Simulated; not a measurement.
System: CoCu2SnSe2S2.

Input

```
crystal:
  lattice:
    - [2.7846025843, 2.7832368013, -5.4983939738]
    - [2.7833936255, 2.7899432093, 5.5011672391]
    - [5.5586134956, -5.5637966162, -0.0039864193]
  atoms:
    - { symbol: Co, position: [0.0145257447, -0.0130463487, 0.0020018217], spin: 2.11 }
    - { symbol: Co, position: [0.4911116245, 0.4881875548, 0.4880809837], spin: -2.11 }
    - { symbol: Cu, position: [0.0187480971, 0.5101028561, 0.7382867693] }
    - { symbol: Cu, position: [0.4845057978, 0.0169086805, 0.2512374277] }
    - { symbol: Cu, position: [-0.0050391656, 0.5082316963, 0.2630566703] }
    - { symbol: Cu, position: [0.482576586, -0.0073688975, 0.7527383613] }
    - { symbol: Sn, position: [0.5045688405, 0.5004261386, 0.0040144123] }
    - { symbol: Sn, position: [0.0041119522, 0.0031424865, 0.5016769242] }
    - { symbol: Se, position: [0.0960312542, 0.3583400019, 0.0027381686] }
    - { symbol: Se, position: [0.5909725129, 0.8578504136, 0.497180625] }
    - { symbol: Se, position: [0.6370616171, 0.3663185188, 0.7259603954] }
    - { symbol: S, position: [0.1307870303, 0.8662507268, 0.2353431867] }
    - { symbol: Se, position: [0.6448356876, 0.9086255306, 0.0043299002] }
    - { symbol: S, position: [0.1411429854, 0.4001692794, 0.4962948459] }
    - { symbol: S, position: [0.6339301134, 0.3704073743, 0.2683581107] }
    - { symbol: S, position: [0.1301293219, 0.8654539882, 0.768701397] }
basis:
  ecutwfc: 420
kpoints:
  mp_grid: { grid: [6, 6, 6] }
  band_path: { path: [[0.0, 0.0, 0.0], [0.05, 0.0, 0.0]], npoints: 1 }
hamiltonian:
  xc: pbe
scf:
  occupations: { method: gaussian, width: 0.1 }
  n_extra_bands: 11
output:
  forces: true
  stress: true
  eigenvalues: true
  populations: true
  write_density: true
  write_potential: true
  elf: true
  volumetric_format: npy
magnetization:
  spin_polarized: true
```

Run with:

```sh
dft run input.yaml --threads 8 --pin off --max-ram 22528MiB --backend cpu --events-out ev --progress --plain --runs-dir out
```

Below, planes, directions and counts refer to the conventional cell (a = 6.76 Å, b = 6.77 Å, c = 7.86 Å, α = 89.92°, β = 89.98°, γ = 71.22°).

Space group P1; a generated structure, not necessarily the stable one; spin-polarised.

Computed with an electronic-structure code, DFT PBE, scalar-relativistic, plane waves, PAW.

Question: What will maps of the valence pseudo-density, electron localisation function and spin density show?

Answer: Co–S (2.25 Å): ρ is about 0.61 e/Å³ halfway; the ELF peaks at about 0.90 in the valence shell of S, 0.8 Å from its nucleus, and is about 0.50 at the midpoint.
Co–Se (2.38 Å): ρ at the midpoint is about 0.52 e/Å³; the ELF is about 0.55 at the midpoint.
Sn–S (2.52 Å): ρ is about 0.48 e/Å³ halfway; the ELF peaks at about 0.85 in the valence shell of S, 0.8 Å from its nucleus, and is about 0.55 at the midpoint.
Sn–Se (2.63 Å): the density is about 0.44 e/Å³ at the midpoint; the ELF is about 0.60 at the midpoint.
The largest spin moments sit on Co: +1.9 μB and −1.9 μB in one cell of 16 atoms, with smaller moments on Se (up to −0.06 μB) and S (±0.06 μB): ferrimagnetic (opposed moments on unlike sites) in this solution. The cell of the calculation (16 atoms) carries 0.0 μB of net spin moment.

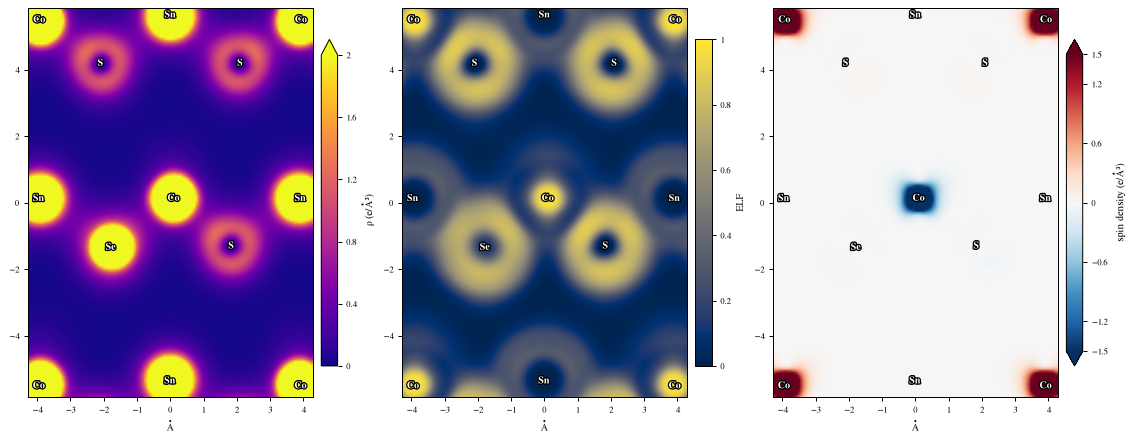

Computed valence pseudo-density, electron localisation function and spin density on the (11̄0) plane of the conventional cell, in this order. 

The density is the valence pseudo-density of a PAW calculation; it isn't the true density close to the nuclei.

The run behind this (16 atoms in its input) took 11 min (wall time) on 8 threads of Arm Neoverse V1, with a peak memory of 6.4 GiB. The host was shared, and the program was a development build.
